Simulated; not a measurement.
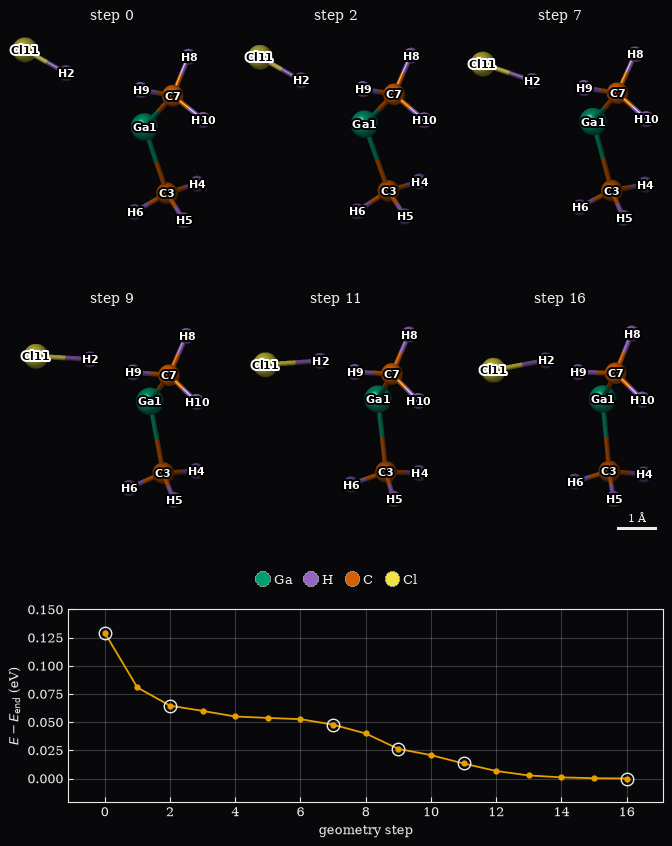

Frames of a relaxation of C$_{2}$H$_{7}$ClGa (multiplicity 2), marked on the history of the run. A ball-and-stick model, seen from a free direction.

The run was meant to prepare an end point of a later path (reaction) calculation, from a guessed geometry; whether the relaxed structure still is that end point isn't judged here.

Computed with an electronic-structure code, UKS PBE/def2-SVP. Set-up: collinear spin; force threshold 0.03 eV/Å; at most 50 steps.

Question: What happens along the run?

Answer: The atom that moves furthest after the best rigid fit is Cl11 (1.45 Å). By element the largest moves are Cl 1.45 Å, H 0.83 Å, Ga 0.49 Å, C 0.23 Å. Some distances before and after: Ga1–Cl11 4.109 → 2.980 Å, Ga1–H2 2.763 → 2.006 Å, H2–Cl11 1.348 → 1.413 Å, Ga1–C7 2.005 → 1.996 Å. Bond angles that change, for instance: Ga1–C7–H8 109.0° → 111.6°. Among other motions, groups turn about Ga1–C7 by about 25°. After 16 geometry steps the energy has fallen by 0.129 eV. The largest force component goes from 0.66 to 0.0098 eV/Å. Cost: 32 s on 4 threads of Arm Neoverse V1 (shared host), peak memory 0.2 GiB. From step 0 to 2: Cl11 moves most (0.39 Å), energy −0.065 eV. From step 2 to 7: Cl11 moves most (0.27 Å), energy −0.017 eV. From step 7 to 9: Cl11 moves most (0.33 Å), energy −0.022 eV. From step 9 to 11: Cl11 moves most (0.34 Å), energy −0.013 eV. From step 11 to 16: Cl11 moves most (0.21 Å), energy −0.013 eV.

Limits of the set-up: the start holds two separate molecules, 2.8 Å apart at their closest, whose relative position is a soft coordinate and is computed without a dispersion correction.
